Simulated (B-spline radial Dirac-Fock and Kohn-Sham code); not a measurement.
Neutral Bk, O4 (5d3/2) edge at 130.0 eV. Method: first Born approximation, a Dirac–Hartree–Slater potential with a Latter tail, continuum alone (no white lines) (computed with a B-spline radial atomic code).

A figure with this caption is to be made: «The generalised oscillator strength of one subshell against momentum transfer, at the energies in the key.» What will it show?

At 250 eV above the edge the optical limit (small q) is 0.778 keV⁻¹; the strength rises to 6.88 keV⁻¹ at q ≈ 3.3 bohr⁻¹ and has dropped to half near q ≈ 5.6 bohr⁻¹. At 80 eV above the edge the optical limit is 3.18 keV⁻¹.

Here it is:

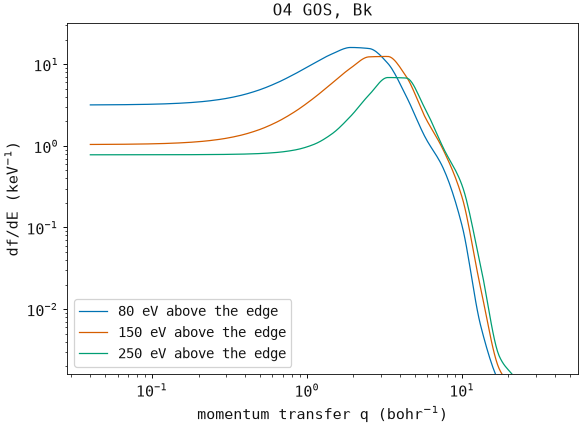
